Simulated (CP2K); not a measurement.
# ZnHF (SMILES [F][ZnH]): PM6

What is the energy change on altering one bond length of ZnHF at PM6? 

The calculation is run with CP2K 2026.2.

2 further runs of the same task are left out: 2 set aside as unsound or not needed.

**1. The structure to begin with**

The species is ZnHF (3 atoms), meant as a singlet with charge 0. SMILES: `[F][ZnH]`. Geometry: a GFN2-xTB relaxation, a rough one for these elements and not checked as a minimum.

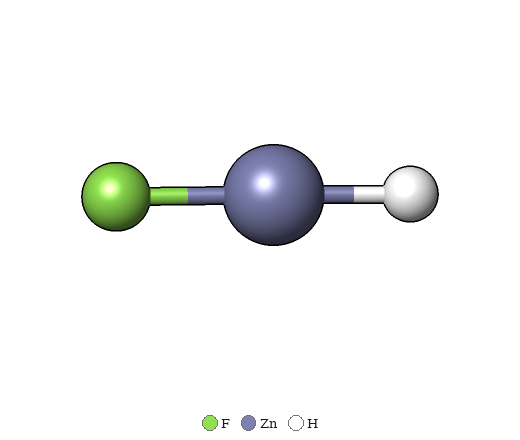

The structure, seen from a chosen angle (fluorine green, zinc blue, hydrogen white).

**2. A single-point energy at PM6**

Input file job.inp:

```
&GLOBAL
   PROJECT job
   RUN_TYPE ENERGY
   PRINT_LEVEL MEDIUM
&END GLOBAL
&FORCE_EVAL
   METHOD Quickstep
   &DFT
      &QS
         METHOD PM6
         EPS_DEFAULT 1.0E-10
         &SE
            &COULOMB
               CUTOFF [angstrom] 50
               RC_RANGE [angstrom] 0
            &END COULOMB
            &EXCHANGE
               CUTOFF [angstrom] 50
               RC_RANGE [angstrom] 0
            &END EXCHANGE
         &END SE
      &END QS
      &POISSON
         PERIODIC NONE
         POISSON_SOLVER ANALYTIC
      &END POISSON
      &SCF
         SCF_GUESS ATOMIC
         EPS_SCF 1.0E-06
         MAX_SCF 100
         &DIAGONALIZATION
            ALGORITHM STANDARD
         &END DIAGONALIZATION
         &MIXING
            METHOD DIRECT_P_MIXING
            ALPHA 0.4
         &END MIXING
      &END SCF
      &PRINT
         &MOMENTS
            PERIODIC F
            REFERENCE COM
            MAX_MOMENT 1
         &END MOMENTS
         &MO ON
            ENERGIES T
            OCCUPATION_NUMBERS T
            NDIGITS 6
            &EACH
               QS_SCF 0
            &END EACH
            ADD_LAST NUMERIC
         &END MO
         &HIRSHFELD OFF
         &END HIRSHFELD
      &END PRINT
   &END DFT
   &SUBSYS
      &CELL
         ABC 12.5 11.5 11.2
         PERIODIC NONE
      &END CELL
      &COORD
         F     -1.269770     0.743230    -0.610620
         Zn     0.059230    -0.032330     0.028750
         H      1.210540    -0.710900     0.581870
      &END COORD
      &TOPOLOGY
         &CENTER_COORDINATES
         &END CENTER_COORDINATES
      &END TOPOLOGY
   &END SUBSYS
&END FORCE_EVAL
```

Command:

```
$ OMP_NUM_THREADS=1 cp2k.psmp job.inp > job.out
```

The program printed:

```text
CP2K| version string:                                       CP2K version 2026.2
[...]
 GLOBAL| Method name                                                        CP2K
[...]
 GLOBAL| Run type                                                         ENERGY
[...]
                             - Atoms:                                          3
[...]
                             - Spherical basis functions:                      9
[...]
 Number of electrons:                                                         10
[...]
     1 P_Mix/Diag. 0.40E+00    0.0     1.04948983       -17.1740862580 -1.72E+01
[...]
    14 DIIS/Diag.  0.19E-06    0.0     0.00000044       -18.8718700701 -1.02E-10
  *** SCF run converged in    14 steps ***
  Core-core repulsion energy [eV]:                            146.87689294655098
  Core Hamiltonian energy [eV]:                              -867.10198087698188
  Two-electron integral energy [eV]:                          413.39077472172175
  Electronic energy [eV]:                                    -660.40659351612101
  Total energy [eV]:                                         -513.52970056957008
  Atomic reference energy [eV]:                               511.20900526630396
  Heat of formation [kcal/mol]:                               -53.51650928433621
[...]
 SE_DIPOLE| Moment [Debye]         -2.92043733       1.70441269      -1.40497993
 SE_DIPOLE| Derivative [a.u.]       0.00000000       0.00000000       0.00000000
 ENERGY| Total FORCE_EVAL ( QS ) energy [hartree]            -18.871870070137597
[...]
```

Run time: 0.2 s. Hardware: 1 thread of Arm Neoverse V2, shared host.

**3. The distorted shape, same level**

Input file run.inp:

```
&GLOBAL
  PROJECT run
  RUN_TYPE ENERGY
  PRINT_LEVEL MEDIUM
&END GLOBAL

&FORCE_EVAL
  METHOD Quickstep
  &DFT
    &QS
      METHOD PM6
      EPS_DEFAULT 1.0E-10
      &SE
        &COULOMB
          CUTOFF [angstrom] 50
          RC_RANGE [angstrom] 0
        &END COULOMB
        &EXCHANGE
          CUTOFF [angstrom] 50
          RC_RANGE [angstrom] 0
        &END EXCHANGE
      &END SE
    &END QS
    &POISSON
      PERIODIC NONE
      POISSON_SOLVER ANALYTIC
    &END POISSON
    &SCF
      SCF_GUESS ATOMIC
      EPS_SCF 1.0E-06
      MAX_SCF 100
      &DIAGONALIZATION
        ALGORITHM STANDARD
      &END DIAGONALIZATION
      &MIXING
        METHOD DIRECT_P_MIXING
        ALPHA 0.4
      &END MIXING
    &END SCF
    &PRINT
      &MOMENTS
        PERIODIC F
        REFERENCE COM
        MAX_MOMENT 1
      &END MOMENTS
      &MO ON
        ENERGIES T
        OCCUPATION_NUMBERS T
        NDIGITS 6
        &EACH
          QS_SCF 0
        &END EACH
        ADD_LAST NUMERIC
      &END MO
      &HIRSHFELD OFF
      &END HIRSHFELD
    &END PRINT
  &END DFT
  &SUBSYS
    &CELL
      ABC 12.3 11.4 11.1
      PERIODIC NONE
    &END CELL
    &COORD
      F     -1.136900     0.665691    -0.546697
      Zn     0.059230    -0.032330     0.028750
      H      1.210540    -0.710900     0.581870
    &END COORD
    &TOPOLOGY
      &CENTER_COORDINATES
      &END CENTER_COORDINATES
    &END TOPOLOGY
  &END SUBSYS
&END FORCE_EVAL
```

Command:

```
$ OMP_NUM_THREADS=1 cp2k.psmp -i run.inp -o run.out
```

The program printed:

```text
CP2K| version string:                                       CP2K version 2026.2
[...]
 GLOBAL| Method name                                                        CP2K
[...]
 GLOBAL| Run type                                                         ENERGY
[...]
                             - Atoms:                                          3
[...]
                             - Spherical basis functions:                      9
[...]
 Number of electrons:                                                         10
[...]
     1 P_Mix/Diag. 0.40E+00    0.0     1.04489667       -17.0969043672 -1.71E+01
[...]
    15 DIIS/Diag.  0.24E-06    0.0     0.00000059       -18.8536617894 -4.14E-11
  *** SCF run converged in    15 steps ***
  Core-core repulsion energy [eV]:                            156.46040939094112
  Core Hamiltonian energy [eV]:                              -862.68077752474153
  Two-electron integral energy [eV]:                          386.37228016127597
  Electronic energy [eV]:                                    -669.49463744410355
  Total energy [eV]:                                         -513.03422805316245
  Atomic reference energy [eV]:                               511.20900526630396
  Heat of formation [kcal/mol]:                               -42.09064071505586
[...]
 SE_DIPOLE| Moment [Debye]         -2.38615511       1.39420098      -1.14776068
 SE_DIPOLE| Derivative [a.u.]       0.00000000       0.00000000       0.00000000
 ENERGY| Total FORCE_EVAL ( QS ) energy [hartree]            -18.853661789404079
[...]
```

It took 0.18 s on 1 thread of Arm Neoverse V2, shared host.

**4. Summary of results**

Level: PM6.

```
                                                          quantity           value
                                         first shape: total energy    -18.87187 Eh
                                        first shape: dipole moment          3.66 D
                                          first shape: HOMO energy       -13.08 eV
                                    first shape: heat of formation  -53.5 kcal/mol
                                     distorted shape: total energy    -18.85366 Eh
                                    distorted shape: dipole moment          2.99 D
                                      distorted shape: HOMO energy       -13.97 eV
                                distorted shape: heat of formation  -42.1 kcal/mol
energy change with the F1–Zn2 bond shortened from 1.666 to 1.500 Å        0.495 eV
```

What this shows: With the F1–Zn2 bond shortened from 1.666 to 1.500 Å the energy rises by 0.50 eV (47.8 kJ/mol). The first shape isn't relaxed at this level, so the change isn't measured from a minimum.
